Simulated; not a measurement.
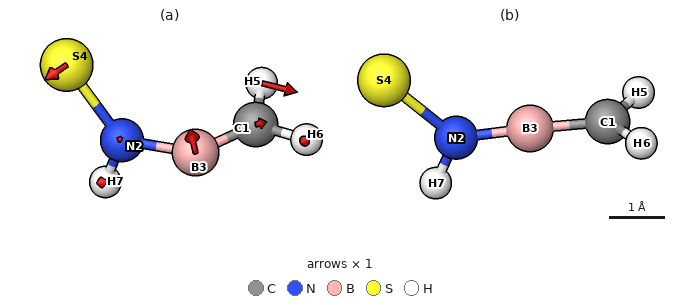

The structure of CH3BNS (charge −1) before (left) and after (right) a relaxation, at one scale. The red arrows give the displacements, at their true length.

The picture is a ball-and-stick view, seen face on.



Theory: RKS PBE-D4/def2-SVPD.

Input
```yaml
crystal:
  periodic: [false, false, false]
  atoms:
    - {symbol: C, position_ang: [-0.390226, 1.135841, 0.363839]}
    - {symbol: N, position_ang: [0.506463, -1.017026, -0.426776]}
    - {symbol: B, position_ang: [0.534282, 0.352225, 0.055541]}
    - {symbol: S, position_ang: [0.245277, -2.424186, 0.597570]}
    - {symbol: H, position_ang: [-1.459588, 0.873561, 0.291904]}
    - {symbol: H, position_ang: [-0.176425, 2.144411, 0.747251]}
    - {symbol: H, position_ang: [0.700546, -1.064616, -1.427009]}
basis:
  gaussian: {orbitals: def2-SVPD}
total_charge: -1
hamiltonian: {xc: pbe, dispersion: d4}
relax: {f_tol: 0.03, max_steps: 250}
```

Launched with:
```bash
dft run in.yaml --threads 2 --pin off --events-out ev --progress --plain --max-ram 4352MiB
```

> Summarise the run.

Over 7 accepted moves (9 points after the start) the energy falls by 44.6 kcal/mol. The largest force component goes from 11 to 0.029 eV/Å. The line search rejected the trial steps at points 4, 8 of the run, counted from 0. The atom that moves furthest after the best rigid fit is H5 (0.70 Å). Largest moves by element: H 0.70 Å, B 0.63 Å, S 0.55 Å, C 0.24 Å, N 0.12 Å. Near-neighbour distances that change, for instance: C1–B3 1.251 → 1.421 Å, N2–B3 1.452 → 1.359 Å, N2–S4 1.760 → 1.801 Å. Among the angles between lasting bonds that change: C1–B3–N2 131.2° → 177.6°, S4–N2–H7 124.2° → 111.6°, B3–N2–H7 111.5° → 118.7°.

A run of the calculation behind this (7 atoms in its input) needed 21 s of wall time on 2 threads of Arm Neoverse V2. The host was shared with other jobs. The program was a development build.
